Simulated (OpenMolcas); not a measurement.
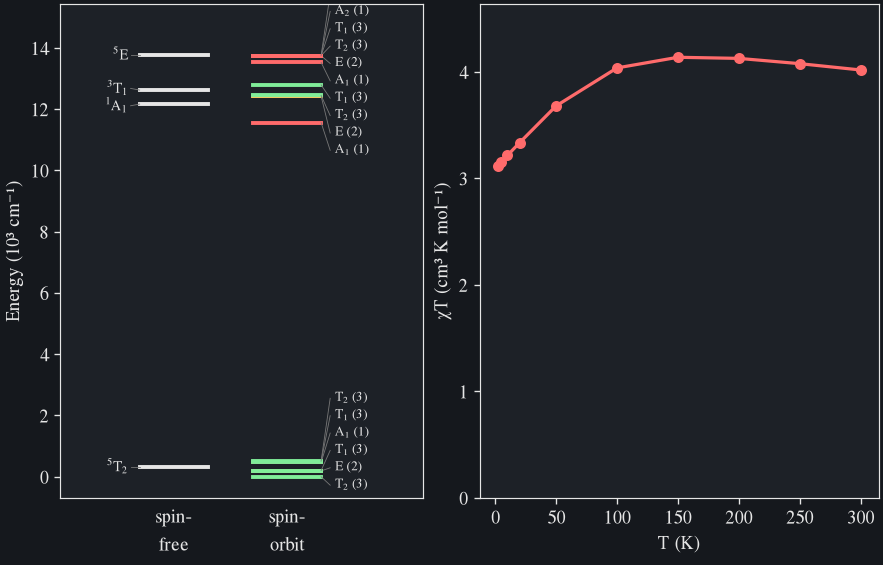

Levels of a 3d ion of charge +2 as a dopant in LiF, a cluster with its 6 nearest F⁻ at 1.927 Å (octahedron) embedded in model potentials and point charges; the geometry was set, not optimised. Labels give the representation in O, Td, D4 or D3 as the site allows (double group for half-integer spin) where it could be assigned and, in brackets, the degeneracy; spin-free states, where drawn, share the zero of the spin-orbit levels. The calculation used state-averaged CASSCF, the open shell active, basis ANO-RCC-VDZP on all atoms, DKH2 scalar Hamiltonian, spin-orbit coupling by RASSI with atomic mean-field integrals (OpenMolcas). Powder susceptibility by Van Vleck's formula.

Which ion is the dopant?

Answer. Fe²⁺ (3d⁶). The ground level is T₂, 3-fold degenerate, 100 % from states of spin multiplicity 5. The next level lies at 190 cm⁻¹ (E). The lowest spin-free state is ⁵T₂, from the free-ion D term; of the same spin there follows at 13,400 cm⁻¹ (⁵E) above it. A ligand-field fit to the spin-free states gives |10Dq| = 12,600 cm⁻¹, B = 1,120 and C = 4,250 cm⁻¹ (rms misfit 200 cm⁻¹). χT is 3.12 cm³ K mol⁻¹ at 2 K and 4.02 at 300 K, an effective moment of 5.67 μB. The active orbitals hold 93 to 97 % metal character (Löwdin), and the Mulliken charge of the metal is +1.49.

Note: small active space favours high spin, ground spin may be wrong; the geometry is set by hand, with no relaxation and no charge compensation.

Time and hardware: the OpenMolcas run behind this (19 atoms in its input) took 20 s (wall time) on one thread of AMD EPYC 9R45 (Zen 5). Command: `OMP_NUM_THREADS=1 MOLCAS_MEM=2457 MOLCAS_PROJECT=a pymolcas a.inp > a.log`. The host was shared, so the time is rough.
